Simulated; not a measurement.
# Mo2NO2 MXene monolayer in a perpendicular field

What dipole does a perpendicular field induce in the Mo2NO2 MXene monolayer? A positive field points along +c.

Program: an electronic-structure code. Level of theory: plane-wave DFT, PBE-D3(BJ), built-in PAW. Results are calculated unless marked as measured.

## Step 1: The starting structure

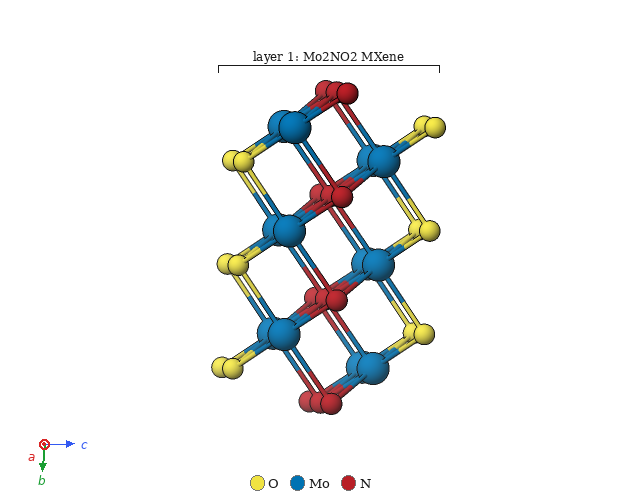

The starting structure, seen from the side, with the c axis across the page (oxygen yellow, molybdenum blue, nitrogen red). 2×3×1 cells are drawn. Some periodic images of atoms are drawn too.

The cell holds 5 atoms: 2 O, 2 Mo and 1 N. Cell: a = 2.953 Å, b = 2.953 Å, c = 40.192 Å, α = 90.0°, β = 90.0°, γ = 120.0°. Vacuum lies along c.

## Step 2: Relaxation

The starting cell is a guess, so the in-plane lattice and the atoms are relaxed first, with the slab cut off from its images along the normal.

Input file input.yaml:

```yaml
crystal:
  lattice:
    - [2.953236, 0.0, 0.0]
    - [-1.476618, 2.5575773994, 0.0]
    - [0.0, 0.0, 40.1923190102]
  atoms:
    - { symbol: O, position: [0.3333333333, 0.6666666667, 0.4428706887] }
    - { symbol: Mo, position: [0.6666666667, 0.3333333333, 0.4710076882], spin: 1.0 }
    - { symbol: "N", position: [0.0, 0.0, 0.5] }
    - { symbol: Mo, position: [0.3333333333, 0.6666666667, 0.5289923118], spin: 1.0 }
    - { symbol: O, position: [0.6666666667, 0.3333333333, 0.5571293113] }
  periodic: [true, true, false]
magnetization:
  spin_polarized: true
kpoints:
  mp_grid: { grid: [12, 12, 1] }
hamiltonian:
  xc: pbe
  dispersion: d3bj
scf:
  occupations: { method: fermi_dirac, width: 0.05 }
  convergence: { dr2_threshold: 1.0e-09 }
relax:
  f_tol: 0.004
  max_steps: 90
  cell: {}
output:
  write_potential: true
  write_density: true
  volumetric_format: npy
```

The run is started by

```sh
$ dft run input.yaml --threads 2 --pin off --max-ram 3072MiB --backend cpu --events-out ev --progress --plain --runs-dir out
```

Numbers of over 12 decimals in the logs are rounded to 6 here.

Output:

```text
Warning: relax.cell: scf.convergence.dr2_threshold = 1e-9 eV is looser than the 2.34812587126e-10 eV advised for a relaxation that steers and ends on the stress (1e-10 eV for each atom of the cell: 5, times the square of relax.cell.stress_2d_tol = 0.05 N/m over 14.6 Å (the atoms' height at the walk's start and 5 Å past either face), 3.426e-2 GPa, over a crystal's default 0.05). What an SCF threshold leaves in a stress goes as its square root, and in the free energy as the threshold itself, and one threshold admits the most on a small cell: [figures from the program's tests cut] Set scf.convergence.dr2_threshold to 2.34812587126e-10 eV or tighter. [rest of the remark cut]
Engine: dft, x86_64-unknown-linux-gnu
Pseudopotentials: kind: paw
Pseudopotential: O, paw, valence charge 6, recommended cutoff 420 eV (normal), O.paw
Pseudopotential: Mo, paw, valence charge 14, recommended cutoff 420 eV (normal), Mo.paw
Pseudopotential: N, paw, valence charge 5, recommended cutoff 420 eV (normal), N.paw
Functional definition: PBE
  parameter kappa = 0.804
  parameter beta = 0.066725
  exchange = pbe_x(kappa = kappa, mu = beta*pi^2/3)
  correlation = pbe_c(beta = beta)
Crystal: 5 atoms, lattice volume = 303.578 Å³
Basis set: ecut = 420 eV, 5835 PW (Γ), exchange–correlation on 40×40×540 points (8 copies of the dense FFT grid, shifted against one another)
Bands: 29, of which v1, the nominal top of the filled ones, is band 23 counted from 1 (22 counted from 0)
Symmetry: 12 space group operations
Space group: P-3m1 (ITA 164), of the structure as read, at distance tolerance 6.7e-5 Å
Magnetic group: BNS 164.85 (UNI 1315), of the structure as read, at distance tolerance 6.7e-5 Å
k-points: 19 of 144
Non-local potential: O, projectors of the file, l = 0: 2, l = 1: 2, l = 2: 1
Non-local potential: Mo, projectors of the file, l = 0: 3, l = 1: 2, l = 2: 2, l = 3: 1
Non-local potential: N, projectors of the file, l = 0: 2, l = 1: 2, l = 2: 1
PAW form: soft (Blöchl's): semilocal exchange-correlation on the pseudo side does not see the compensation charge
PAW one-centre angular grid: O, 110 points (default); XC on 64 Gauss nodes
PAW one-centre angular grid: Mo, 590 points (default); XC on 64 Gauss nodes
PAW one-centre angular grid: N, 110 points (default); XC on 64 Gauss nodes
Initial density: superposition of atomic densities (neutral atoms: chi_scale 0, normalization atom)
Starting moments: Σ|m| = 2 μB on 2 of 5 sites
Initial wavefunctions: pseudopotential atomic-orbital guess
Functional: x = pbe(κ = 0.804, μ = 0.219515), c = pbe(β = 0.066725)
SCF iter   1: F=—  HF=-11438.687377 eV  |F-HF|=—  |Δ(HF+E_count)|=         —  Δρ=4.65e-2 (↑4.65e-2 ↓4.23e-2)  dr2=2.77e1  dr2_m=8.12e-2  M=1.191 μB ∫|m|=1.233 μB  β_m=0.30  ethr=3.10e-3  ⟨swp⟩=15.4  Hψ=9132  notcnv=0
Mixer restart at iter 1: flushing history
preconditioner: auto → LDOS  [metal: Δε(μ)=0.045 eV  Ē_g=11.792 eV  σ=0.050 eV  W_gap=0.22  n_scr=24 (ndim 8)  ℏωp=11.5 eV  f_vac=0.805  D(μ)=3.01/eV (n_scr^D=16)]
spin=Collinear: LDOS preconditioning applied to the charge; magnetization (m = ρ↑ − ρ↓) channel mixes plain (no charge-response kernel on spin).
SCF iter   2: F=—  HF=-11434.236156 eV  |F-HF|=—  |Δ(HF+E_count)|=    4.45e0  Δρ=2.91e-2 (↑2.91e-2 ↓2.66e-2)  dr2=1.15e1  dr2_m=3.94e-2  M=1.147 μB ∫|m|=1.197 μB  β_m=0.53  ethr=3.10e-3  ⟨swp⟩=4.6  Hψ=3323  notcnv=0  defer=23
SCF iter   3: F=—  HF=-11431.684986 eV  |F-HF|=—  |Δ(HF+E_count)|=    2.55e0  Δρ=4.91e-3 (↑4.91e-3 ↓4.91e-3)  dr2=2.73e-1  dr2_m=4.91e-3  M=0.968 μB ∫|m|=1.024 μB  β_m=0.60  ethr=3.10e-3  ⟨swp⟩=4.8  Hψ=3886  notcnv=0  defer=14
SCF iter   4: F=—  HF=-11431.743164 eV  |F-HF|=—  |Δ(HF+E_count)|=         —  Δρ=4.51e-3 (↑4.51e-3 ↓4.12e-3)  dr2=1.82e-2  dr2_m=4.72e-2  M=0.478 μB ∫|m|=0.520 μB  β_m=0.60  ethr=6.06e-4  ⟨swp⟩=3.9  Hψ=2606  notcnv=0  defer=8
SCF iter   5: F=—  HF=-11431.743711 eV  |F-HF|=—  |Δ(HF+E_count)|=   5.48e-4  Δρ=2.68e-3 (↑2.68e-3 ↓2.66e-3)  dr2=1.55e-3  dr2_m=1.93e-2  M=0.349 μB ∫|m|=0.379 μB  β_m=0.80  ethr=4.04e-5  ⟨swp⟩=3.6  Hψ=2807  notcnv=0  defer=8
SCF iter   6: F=—  HF=-11431.745909 eV  |F-HF|=—  |Δ(HF+E_count)|=   2.20e-3  Δρ=8.64e-4 (↑7.46e-4 ↓8.64e-4)  dr2=5.77e-4  dr2_m=1.61e-3  M=0.117 μB ∫|m|=0.127 μB  β_m=0.85  ethr=3.43e-6  ⟨swp⟩=4.1  Hψ=3159  notcnv=0  defer=8
SCF iter   7: F=—  HF=-11431.746160 eV  |F-HF|=—  |Δ(HF+E_count)|=   2.51e-4  Δρ=2.32e-4 (↑2.32e-4 ↓1.99e-4)  dr2=4.63e-5  dr2_m=1.19e-4  M=0.033 μB ∫|m|=0.035 μB  β_m=0.89  ethr=1.28e-6  ⟨swp⟩=3.6  Hψ=2748  notcnv=0  defer=8
SCF iter   8: F=—  HF=-11431.746264 eV  |F-HF|=—  |Δ(HF+E_count)|=   1.04e-4  Δρ=5.19e-5 (↑5.19e-5 ↓4.46e-5)  dr2=1.04e-5  dr2_m=4.44e-6  M=0.005 μB ∫|m|=0.006 μB  β_m=0.92  ethr=1.03e-7  ⟨swp⟩=4.5  Hψ=3065  notcnv=0  defer=6
SCF iter   9: F=—  HF=-11431.746263 eV  |F-HF|=—  |Δ(HF+E_count)|=   1.46e-6  Δρ=1.94e-5 (↑1.94e-5 ↓1.83e-5)  dr2=2.30e-6  dr2_m=5.13e-7  M=0.000 μB ∫|m|=0.001 μB  β_m=0.88  ethr=2.32e-8  ⟨swp⟩=3.2  Hψ=2527  notcnv=0  defer=6
SCF iter  10: F=—  HF=-11431.746264 eV  |F-HF|=—  |Δ(HF+E_count)|=   1.13e-6  Δρ=7.03e-6 (↑7.03e-6 ↓6.13e-6)  dr2=1.09e-7  dr2_m=9.80e-8  M=0.000 μB ∫|m|=0.000 μB  β_m=0.92  ethr=5.11e-9  ⟨swp⟩=3.0  Hψ=2386  notcnv=0  defer=6
SCF iter  11: F=—  HF=-11431.746264 eV  |F-HF|=—  |Δ(HF+E_count)|=   1.22e-7  Δρ=2.26e-6 (↑2.09e-6 ↓2.26e-6)  dr2=1.35e-8  dr2_m=9.14e-9  M=0.000 μB ∫|m|=0.000 μB  β_m=0.91  ethr=2.43e-10  ⟨swp⟩=3.8  Hψ=2890  notcnv=0  defer=6
SCF iter  12: F=—  HF=-11431.746264 eV  |F-HF|=—  |Δ(HF+E_count)|=   4.11e-8  Δρ=1.08e-6 (↑8.50e-7 ↓1.08e-6)  dr2=5.31e-9  dr2_m=8.73e-10  M=0.000 μB ∫|m|=0.000 μB  β_m=0.81  ethr=3.01e-11  ⟨swp⟩=4.3  Hψ=3080  notcnv=0  defer=6
SCF iter  13: F=—  HF=-11431.746264 eV  |F-HF|=—  |Δ(HF+E_count)|=   4.75e-8  Δρ=2.54e-7 (↑2.54e-7 ↓2.12e-7)  dr2=1.28e-10  dr2_m=9.97e-11  M=0.000 μB ∫|m|=0.000 μB  β_m=0.87  ethr=1.18e-11  ⟨swp⟩=3.6  Hψ=2729  notcnv=0  defer=6
SCF iter  14: F=-11431.746264 eV  HF=-11431.746264 eV  |F-HF|=1.15e-10  |Δ(HF+E_count)|=   4.57e-9  Δρ=7.80e-8 (↑6.02e-8 ↓7.80e-8)  dr2=1.55e-11  dr2_m=8.48e-12  M=0.000 μB ∫|m|=0.000 μB  ethr=1.00e-12  ⟨swp⟩=9.3  Hψ=9576  notcnv=0
WARN: the starting moments were not kept: the SCF closed with an absolute magnetisation of 4.7e-6 μB, where they sum to 2 μB in size (2 sites). That is at most 0.1 of that sum. Measured as dr2_m measures the in/out step, that magnetisation stands 4.4e-12 eV from none, at or under the dr2_threshold of 1.0e-9 eV: it is no larger than a step whose dr2_m would equal this threshold. The system may hold no moment; this SCF [...]
[...]
relax step   6: F+E_penalty+E_count = -11432.32437214 eV  Δ(F+E_penalty+E_count) = -4.547e-3 eV  max|allowed force component| = 7.775e-2 eV/Å  Δτ_max = 0.0079 Å  P = +0.570 N/m  Ω = 340.838 Å³  energy of the carried Pulay correction = -2.384e-2 eV  fix = [c, alpha, beta]  reactions: c +0.000 N/m  (10 SCF iters, accepted)
relax step   7: F+E_penalty+E_count = -11432.32441763 eV  Δ(F+E_penalty+E_count) = -4.549e-5 eV  max|allowed force component| = 1.844e-3 eV/Å  Δτ_max = 0.0022 Å  P = +0.016 N/m  Ω = 341.608 Å³  energy of the carried Pulay correction = -2.431e-2 eV  fix = [c, alpha, beta]  reactions: c +0.000 N/m  (9 SCF iters, accepted)
relax step   8: F+E_penalty+E_count = -11432.37679759 eV  Δ(F+E_penalty+E_count) = -5.238e-2 eV  max|allowed force component| = 5.598e-4 eV/Å  Δτ_max = 0.0000 Å  P = +1.116 N/m  Ω = 341.608 Å³  fix = [c, alpha, beta]  reactions: c +0.000 N/m  stress off target by 1.12e0 N/m on what of the cell is left free  SCF on the basis re-selected at this cell (its energy is not comparable with the rows above)  (6 SCF iters)
relax step   9: F+E_penalty+E_count = -11432.37737206 eV  Δ(F+E_penalty+E_count) = -5.745e-4 eV  max|allowed force component| = 2.604e-3 eV/Å  Δτ_max = 0.0066 Å  P = +0.096 N/m  Ω = 343.521 Å³  energy of the carried Pulay correction = -1.202e-3 eV  fix = [c, alpha, beta]  reactions: c +0.000 N/m  (10 SCF iters, accepted)
relax step  10: F+E_penalty+E_count = -11432.37728302 eV  Δ(F+E_penalty+E_count) = +8.904e-5 eV  max|allowed force component| = 2.133e-4 eV/Å  Δτ_max = 0.0003 Å  P = +0.000 N/m  Ω = 343.677 Å³  energy of the carried Pulay correction = -1.302e-3 eV  fix = [c, alpha, beta]  reactions: c +0.000 N/m  (7 SCF iters, accepted)
iter 1 solved again at ethr=2.58e-7 eV; its pass at ethr=3.10e-3 eV (dr2=1.16e-4 eV) is discarded
SCF iter   1: F=—  HF=-11432.377935 eV  |F-HF|=—  |Δ(HF+E_count)|=         —  Δρ=2.12e-5 (↑2.12e-5 ↓2.12e-5)  dr2=4.00e-7  dr2_m=6.52e-11  M=-0.000 μB ∫|m|=0.000 μB  β_m=0.65  ethr=2.58e-7  ⟨swp⟩=6.9  Hψ=14944  notcnv=0
preconditioner: auto → LDOS  [metal: Δε(μ)=0.022 eV  Ē_g=9.669 eV  σ=0.050 eV  W_gap=0.11  n_scr=20 (ndim 8)  ℏωp=10.8 eV  f_vac=0.824  D(μ)=3.14/eV (n_scr^D=16)]
spin=Collinear: LDOS preconditioning applied to the charge; magnetization (m = ρ↑ − ρ↓) channel mixes plain (no charge-response kernel on spin).
SCF iter   2: F=—  HF=-11432.378403 eV  |F-HF|=—  |Δ(HF+E_count)|=   4.68e-4  Δρ=7.50e-6 (↑7.50e-6 ↓7.50e-6)  dr2=1.06e-7  dr2_m=4.48e-11  M=-0.000 μB ∫|m|=0.000 μB  β_m=0.52  ethr=8.90e-10  ⟨swp⟩=5.1  Hψ=3706  notcnv=0
SCF iter   3: F=—  HF=-11432.378523 eV  |F-HF|=—  |Δ(HF+E_count)|=   1.19e-4  Δρ=3.59e-6 (↑3.59e-6 ↓3.59e-6)  dr2=8.84e-9  dr2_m=3.74e-11  M=-0.000 μB ∫|m|=0.000 μB  β_m=0.64  ethr=2.36e-10  ⟨swp⟩=4.1  Hψ=2213  notcnv=0
SCF iter   4: F=-11432.378600 eV  HF=-11432.378588 eV  |F-HF|=1.14e-5  |Δ(HF+E_count)|=   6.56e-5  Δρ=9.44e-7 (↑9.44e-7 ↓9.38e-7)  dr2=9.89e-10  dr2_m=6.25e-12  M=-0.000 μB ∫|m|=0.000 μB  ethr=2.22e-12  ⟨swp⟩=17.6  Hψ=12275  notcnv=0
the starting moments were not kept: the SCF closed with an absolute magnetisation of 2.4e-5 μB, where they sum to 2 μB in size (2 sites). That is at most 0.1 of that sum. Measured as dr2_m measures the in/out step, that magnetisation stands 1.2e-10 eV from none, at or under the dr2_threshold of 1.0e-9 eV: it is no larger than a step whose dr2_m would equal this threshold.
SCF 11 converged in 4 iterations: F = -11432.378600 eV  dr2 = 9.89e-10
relax step  11: F+E_penalty+E_count = -11432.37859957 eV  Δ(F+E_penalty+E_count) = -1.317e-3 eV  max|allowed force component| = 2.537e-4 eV/Å  Δτ_max = 0.0000 Å  P = +0.008 N/m  Ω = 343.677 Å³  fix = [c, alpha, beta]  reactions: c +0.000 N/m  stress off target by 8.30e-3 N/m on what of the cell is left free  SCF on the basis re-selected at this cell (its energy is not comparable with the rows above)  (4 SCF iters)
basis re-selected at this cell: Δ(F+E_penalty+E_count) = -1.317e-3 eV, ΔP = +0.008 N/m vs the last step (what re-selecting the basis moved, of the pressure what is left beyond the Pulay correction that the steps carried, after the strain that the cell walked since its last selection, with what the two solves' SCF thresholds leave and, on support functions, any second-order correction that the steps lacked; it is no m [...]
WARN: The output density's exchange-correlation potential varies sharply where the density is thin. Do not read a vacuum level from v_tot or v_xc, or from such a field of the output density. On a cell that repeats whose density bears no net charge and no dipole along the vacuum's axis use v_es (v_loc + v_h of the components); under efield.dipole_correction with no amplitude use v_es + v_field, which holds any externa [...]
SCF converged after 4 iterations
Magnetization: -0.0000 μB (22.5000 up, 22.5000 down)
Absolute magnetization: 0.0000 μB (∫|ρ↑−ρ↓|, with the PAW one-centre terms)
Spin contamination: 0.0000 ħ² per cell (⟨S²⟩ above its minimum at these occupations)
Per-site moments (μB) at R_I (Å): [(2.1157535562126654e-7, 0.862507), (-7.260377928706698e-6, 0.862507), (-1.1472841762429396e-6, 0.863423), (-7.2603779287741165e-6, 0.862507), (2.1157535566644614e-7, 0.862507)]
Free energy (F): -11432.378600 eV
Harris-Foulkes:  -11432.378588 eV  (|F-HF|=1.14e-5)
Internal energy: -11432.353791 eV  (E = F + TS)
E sigma→0 (E₀):  -11432.366195 eV
Entropy (-TS):   -0.024809 eV (-4.962 meV/atom)
Fermi energy:    -6.111911 eV
--- Per-component energies (eV) ---
  E_band       = -1171.864319
  E_kinetic    = 1365.155578
  E_local      = -182502.274281  (includes V_loc(G=0)·N_el)
  E_nonlocal   = 425.781837
  E_hartree    = 90319.312835
  E_xc         = -574.576617
  E_vxc        = -722.749964  (∫ρ·V_xc dr)
  E_paw        = -6844.586307  (= ΣΔE_a)
  E_vpaw       = -376.410803  (= ΣTr[D̂ρ^β])
  E_aug_tail   = 0.005017  (compensation charges beyond the density's cutoff)
  E_ewald      = 86380.028367
  E_disp       = -1.200219  (pairwise vdW)
  E_smearing   = -0.024809  (= −TS)
  E_closure    = -0.000000  (closes the sum)
  Σ components = -11432.378600   (vs F -11432.378600, Δ=0.00e0)
--- Forces (eV/Å), atoms counted from 1 ---
  atom   1  O     -0.00000000     0.00000000     0.00007326
  atom   2  Mo    -0.00000000     0.00000000     0.00025368
  atom   3  N     -0.00000000     0.00000000     0.00000000
  atom   4  Mo     0.00000000    -0.00000000    -0.00025368
  atom   5  O      0.00000000    -0.00000000    -0.00007326
  max |Σ_I F_I| component: 1.73e-17 eV/Å
--- 2D stress c σ (N/m, compression-positive) ---
        0.008301       0.000000       0.000000
        0.000000       0.008301      -0.000000
        0.000000      -0.000000       0.000000
  P = ½ c Tr σ = 0.0083 N/m
--- Band table (eV; the first three rows and the last of 38) ---
  k-point 0 ↑: bands = [... 19 lower, -9.0983, -8.5980, -8.5980, -6.4375, -5.3811, -5.3811, -4.5049, -3.5651, ... 2 higher]
  k-point 1 ↑: bands = [... 19 lower, -8.9544, -8.1471, -8.0668, -6.6037, -5.3216, -5.1589, -4.4752, -3.6725, ... 2 higher]
  k-point 2 ↑: bands = [... 19 lower, -8.9659, -7.9035, -7.4615, -6.5352, -5.0769, -4.9026, -4.4058, -3.6849, ... 2 higher]
  k-point 18 ↓: bands = [... 19 lower, -10.1642, -6.9499, -6.9499, -6.8080, -4.5598, -4.5598, -3.9346, -2.2734, ... 2 higher]
  the weakly bound empty levels are not read free of the cell's end (no_gap_told)
--- Relaxed structure (9 steps of the walk, 9 accepted, 2 SCFs on fresh bases) ---
  F+E_penalty+E_count = -11432.37859957 eV   max|allowed force component| = 2.537e-4 eV/Å   (the final SCF, on the basis selected at the relaxed cell)
  cell:  # Å, volume = 343.6767 Å³
    - [3.142232, 0, 0]
    - [-1.571116, 2.721253, 0]
    - [0, 0, 40.1923190102]
  atoms:
    - { symbol: O, position: [0.333333, 0.666667, 0.448158] }
    - { symbol: Mo, position: [0.666667, 0.333333, 0.474023] }
    - { symbol: N, position: [0, 0, 0.5] }
    - { symbol: Mo, position: [0.333333, 0.666667, 0.525977] }
    - { symbol: O, position: [0.666667, 0.333333, 0.551842] }
```

Elapsed: 47 s, on 2 threads of AMD EPYC 9R45, shared host; peak memory 0.83 GiB; 92 s of CPU time.

Step by step:

```csv
step,energy less that of the first step (eV),largest force component (eV/Å),volume (Å³)
1,0.0000,0.9040,303.58
2,-0.2585,0.9192,322.98
3,-0.4366,1.3947,354.79
4,-0.5415,0.5108,344.29
5,-0.5736,0.2492,343.25
6,-0.5781,0.0777,340.84
7,-0.5782,0.0018,341.61
8*,-0.6305,0.0006,341.61
9,-0.6311,0.0026,343.52
10,-0.6310,0.0002,343.68
11*,-0.6323,0.0003,343.68
```

Relaxation steps marked * repeat the geometry before them on a plane-wave basis chosen anew for their cell, so energy and pressure can jump there.

The run keeps the 12 symmetry operations that it works with, so distortions that break them were not tested.

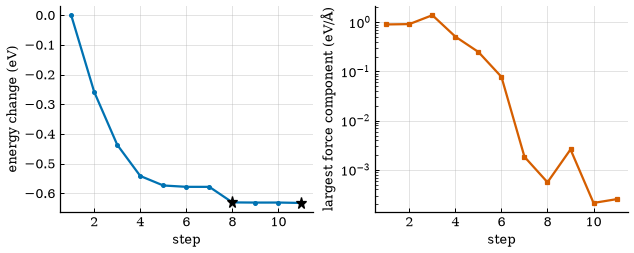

Energy and largest force along the relaxation. Stars mark steps on a basis chosen anew.

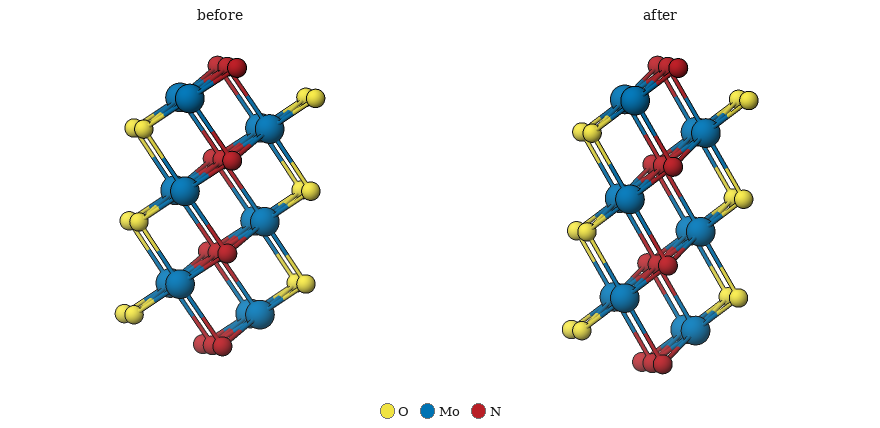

Before and after, at one scale.

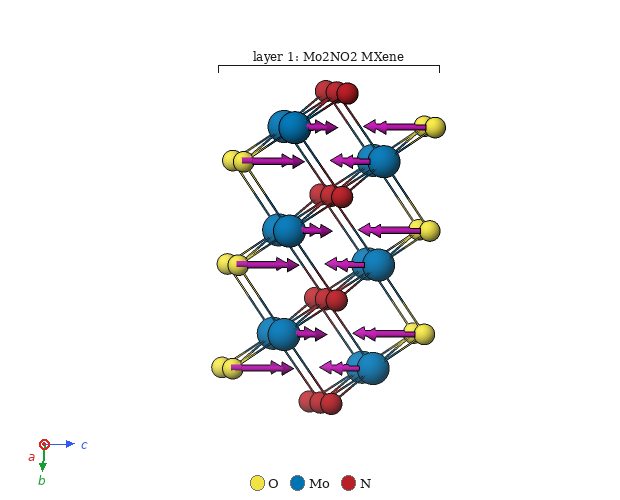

Displacements in the relaxation, exaggerated, measured against the changing cell; the longest in the cell stands for 0.21 Å. 2×3×1 cells are drawn. Some periodic images of atoms are drawn too.

```csv
cell as run,before,after,change
a (Å),2.953,3.142,+6.4 %
b (Å),2.953,3.142,+6.4 %
```

The atoms that moved most (Å, along periodic axes as changes of fractional coordinates times the final cell, across vacuum about the mean position):

```csv
atom,dx,dy,dz,length
O1,0.000,0.000,0.213,0.213
O5,0.000,0.000,-0.213,0.213
Mo2,0.000,0.000,0.121,0.121
Mo4,0.000,0.000,-0.121,0.121
```

Final coordinates:

```cif
data_structure
_symmetry_space_group_name_H-M 'P 1'
_symmetry_Int_Tables_number 1
_cell_length_a 3.1422
_cell_length_b 3.1422
_cell_length_c 40.1923
_cell_angle_alpha 90.000
_cell_angle_beta 90.000
_cell_angle_gamma 120.000
_cell_volume 343.68
loop_
_atom_site_label
_atom_site_type_symbol
_atom_site_fract_x
_atom_site_fract_y
_atom_site_fract_z
_atom_site_occupancy
O1 O 0.33333 0.66667 0.44816 1
Mo2 Mo 0.66667 0.33333 0.47402 1
N3 N 0.00000 0.00000 0.50000 1
Mo4 Mo 0.33333 0.66667 0.52598 1
O5 O 0.66667 0.33333 0.55184 1
```

Numbers from this step:

```yaml
energy_at_zero_smearing: -11432.3662 eV
```

The lattice constant a goes from 2.953 to 3.142 Å.

[end of part 1 of 2]

[Logs are printed without paths, hosts, clocks, repeated set-up lines and the standing remarks that a program may print on its own settings, such as how far it seeks lower states.]

[Hosts, paths, dates, database ids (printed as entryN), source tags and the programs' standing remarks are cut or masked in the printed files.]

[Maps of the electrostatic potential energy from the program leave out the sawtooth potential of an applied field or a dipole correction, so their vacuum need not be flat; planar profiles and work functions include it.]
